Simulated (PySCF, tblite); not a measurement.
# Ti4H6O11: electronic excitations, NMR shifts, part 2 of 2

tblite 0.8.0 and PySCF 2.14.0. Atoms count from 0. The steps go on from the part before.

## 5. NMR shifts: GIAO KT3/pcSseg-1

Job settings and geometry (Å):

```
{"job": {"kind": "nmr", "basis": "pcSseg-1", "pop": false, "xc": "KT3"}, "charge": 0, "multiplicity": 1}
Ti    -1.494046     0.802649     0.802668
Ti    -0.278661     1.045069    -1.793128
Ti    -0.175890    -1.520092    -0.497791
Ti     1.316682    -0.286786     1.559435
O     -1.274743     1.828101    -0.615650
O     -0.012766     0.847925     1.667947
O     -2.807621     1.321395     1.787672
O     -1.631689    -0.812621     0.144637
O      0.775016    -0.083977    -0.979033
O      0.483937     2.166451    -2.861227
O     -1.207711    -0.040129    -2.829440
O     -0.240880    -2.933993    -1.473031
O      0.745474    -1.856140     0.935654
O      1.689870    -0.689921     3.240414
O      2.907306     0.305451     1.194929
H      1.009678    -1.190103     3.712825
H      3.722295     0.308573     1.710704
H     -1.035672    -0.316890    -3.738330
H     -0.149294    -3.887932    -1.567218
H     -3.144097     1.925130     2.458231
H      0.797360     3.077907    -2.860451
```

Level: GIAO KT3/pcSseg-1 NMR shielding, non-relativistic, gas phase.

Output:

```text
start: PBE on a coarse grid of 95393 points
cycle   1  E = -4225.9254344145  dE =  3.246e+00  |g| = 3.238e+00  |ddm| = 5.687e+00
cycle   2  E = -4174.9889985748  dE =  5.094e+01  |g| = 1.806e+01  |ddm| = 8.575e+00
cycle   3  E = -4226.1107946285  dE = -5.112e+01  |g| = 2.944e+00  |ddm| = 7.790e+00
cycle   4  E = -4227.2919547265  dE = -1.181e+00  |g| = 1.480e+00  |ddm| = 3.059e+00
cycle   5  E = -4227.6488921507  dE = -3.569e-01  |g| = 6.114e-01  |ddm| = 1.044e+00
cycle   6  E = -4227.7031267792  dE = -5.423e-02  |g| = 2.510e-01  |ddm| = 4.445e-01
cycle   7  E = -4227.7089896735  dE = -5.863e-03  |g| = 1.730e-01  |ddm| = 2.484e-01
cycle   8  E = -4227.7141047119  dE = -5.115e-03  |g| = 6.642e-02  |ddm| = 1.200e-01
cycle   9  E = -4227.7148531193  dE = -7.484e-04  |g| = 2.035e-02  |ddm| = 4.073e-02
cycle  10  E = -4227.7149152287  dE = -6.211e-05  |g| = 9.483e-03  |ddm| = 1.577e-02
final grid: 193503 points
cycle  11  E = -4257.8839004751  dE = -3.764e-02  |g| = 3.559e-01  |ddm| = 1.062e+00
cycle  12  E = -4257.8707592442  dE =  1.314e-02  |g| = 4.065e-01  |ddm| = 6.488e-01
cycle  13  E = -4257.8906036317  dE = -1.984e-02  |g| = 2.210e-01  |ddm| = 4.426e-01
cycle  14  E = -4257.8991986280  dE = -8.595e-03  |g| = 6.933e-02  |ddm| = 1.517e-01
cycle  15  E = -4257.8999055315  dE = -7.069e-04  |g| = 2.904e-02  |ddm| = 4.793e-02
cycle  16  E = -4257.9000546320  dE = -1.491e-04  |g| = 8.387e-03  |ddm| = 2.363e-02
cycle  17  E = -4257.9000706542  dE = -1.602e-05  |g| = 3.643e-03  |ddm| = 6.468e-03
cycle  18  E = -4257.9000720578  dE = -1.404e-06  |g| = 1.427e-03  |ddm| = 2.600e-03
cycle  19  E = -4257.9000715518  dE =  5.060e-07  |g| = 5.850e-04  |ddm| = 1.207e-03
cycle  20  E = -4257.9000724713  dE = -9.195e-07  |g| = 3.131e-04  |ddm| = 5.097e-04
cycle  21  E = -4257.9000735627  dE = -1.091e-06  |g| = 1.267e-04  |ddm| = 2.173e-04
cycle  22  E = -4257.9000731920  dE =  3.707e-07  |g| = 3.650e-05  |ddm| = 8.839e-05
converged SCF energy = -4257.9000731920

GIAO shielding tensors (ppm)
atom      isotropic    diamagn.    paramagn.     s11        s22        s33       span
  0 Ti    -122.457    1607.021   -1729.478   -171.391   -124.654    -71.326    100.065
  1 Ti    -196.362    1606.927   -1803.289   -289.699   -193.516   -105.872    183.827
  2 Ti    -158.750    1608.789   -1767.539   -228.877   -209.904    -37.469    191.408
  3 Ti    -231.927    1604.866   -1836.792   -348.111   -235.706   -111.964    236.147
  4 O     -343.487     412.065    -755.552   -536.479   -391.784   -102.198    434.281
  5 O     -323.434     411.400    -734.834   -505.743   -441.719    -22.841    482.902
  6 O       44.228     394.045    -349.818   -146.202      6.106    272.779    418.981
  7 O     -308.267     409.983    -718.250   -481.466   -342.052   -101.284    380.181
  8 O     -264.713     405.155    -669.868   -497.020   -222.014    -75.104    421.916
  9 O       35.298     394.482    -359.185   -214.480     27.694    292.678    507.158
 10 O       31.320     392.986    -361.666   -205.714     48.412    251.261    456.975
 11 O       43.321     394.874    -351.553   -115.507     -8.469    253.940    369.446
 12 O     -380.454     412.813    -793.268   -645.231   -346.016   -150.116    495.115
 13 O      -49.864     394.875    -444.739   -437.170     14.163    273.416    710.586
 14 O      -17.262     394.125    -411.387   -265.219    -55.831    269.263    534.481
 15 H       22.639      32.417      -9.778     14.252     26.629     27.036     12.784
 16 H       23.671      30.468      -6.797     18.306     24.961     27.747      9.441
 17 H       24.635      29.920      -5.285     20.393     25.149     28.364      7.971
 18 H       26.021      31.717      -5.696     22.071     24.516     31.476      9.405
 19 H       26.050      31.514      -5.464     21.363     24.471     32.315     10.952
 20 H       25.186      31.737      -6.551     19.711     24.695     31.151     11.440
```

It took 92 s on 1 thread of Arm Neoverse N1, shared host; peak memory 0.6 GiB.

Shifts follow as δ = σ(reference) − σ, with reference shieldings (ppm) from runs at the same level and on the same kind of geometry: $^{1}$H TMS 31.76, $^{17}$O H2O 330.8. The references are single molecules in the gas phase, so shifts against H2O, NH3, PH3, H3PO4 or CFCl3 are not on the usual liquid scales and can be off by tens of ppm. Each atom is listed at this fixed geometry, with no averaging over motion; a spectrum would average atoms that exchange fast.

```tsv
atoms	σ (ppm)	δ (ppm)
H15	22.64	9.12
H16	23.67	8.09
H17	24.64	7.12
H20	25.19	6.57
H18	26.02	5.74
H19	26.05	5.71
Ti3	-232	–
Ti1	-196	–
Ti2	-159	–
Ti0	-122	–
O12	-380.5	711.2
O4	-343.5	674.3
O5	-323.4	654.2
O7	-308.3	639.1
O8	-264.7	595.5
O13	-49.9	380.7
O14	-17.3	348.0
O10	31.3	299.5
O9	35.3	295.5
O11	43.3	287.5
O6	44.2	286.6
```

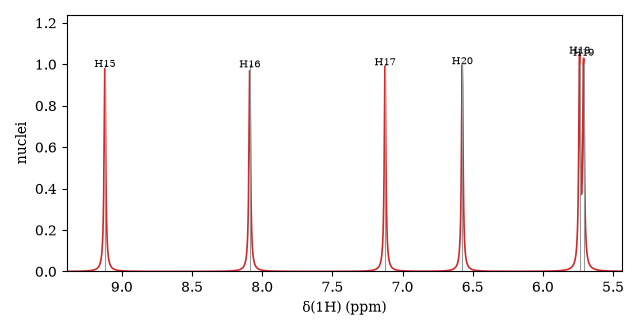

$^{1}$H lines at the computed shifts, without couplings. Lines are broadened to a width of 0.01 ppm (Lorentzian).

## 6. What came out

This closing draws on all 2 parts.

| quantity | value |
| --- | --- |
| strongest single infrared mode (GFN2-xTB) | 725 cm⁻¹, 555 km/mol |
| zero-point energy (GFN2-xTB) | 53.8 kcal/mol |
| lowest singlet (PBE0/def2-SVP) | 5.53 eV (224 nm), f = 0.001 |
| brightest single state of those computed | state 8, 5.89 eV, f = 0.004 |
| lowest triplet | 5.35 eV |
| surface potential, least and greatest | -1.47 V and 2.48 V |
| $^{1}$H shifts against TMS (KT3/pcSseg-1) | 9.12, 8.09, 7.12, 6.57, 5.74, 5.71 ppm |
| $^{17}$O shifts against H2O (KT3/pcSseg-1) | 711.2, 674.3, 654.2, 639.1, 595.5, 380.7, 348.0, 299.5, 295.5, 287.5, 286.6 ppm |
| shieldings of Ti (KT3/pcSseg-1) | Ti3 -231.9, Ti1 -196.4, Ti2 -158.8, Ti0 -122.5 ppm |

In words: No mode is imaginary among the 57: a minimum at this level. The strongest single mode, at 725 cm⁻¹, moves mainly O5. GFN2-xTB is a fitted tight-binding method: band positions and strengths are rough. Its intensities can rank the bands wrongly. The first singlet state (HOMO→LUMO+1 0.25, HOMO→LUMO+3 0.19) lies at 5.53 eV and is weak; of the 8 states computed, the strongest absorption comes from state 8 at 5.89 eV (the last computed, so partners may be missing). The lowest triplet lies 0.18 eV below the lowest singlet (triplets in Tamm-Dancoff, singlets in full TDDFT). At PBE0/def2-SVP, counted by nearest atom on the grid, the HOMO lies on O13 48 %; O5 15 %, the LUMO on Ti2 34 %; Ti0, Ti1 about 16 % each. Shifts at one fixed geometry are not the observed spectrum, which averages over the motion. At KT3/pcSseg-1: Shielding is most anisotropic at O13 (span 711 ppm, paramagnetic term -445 ppm).
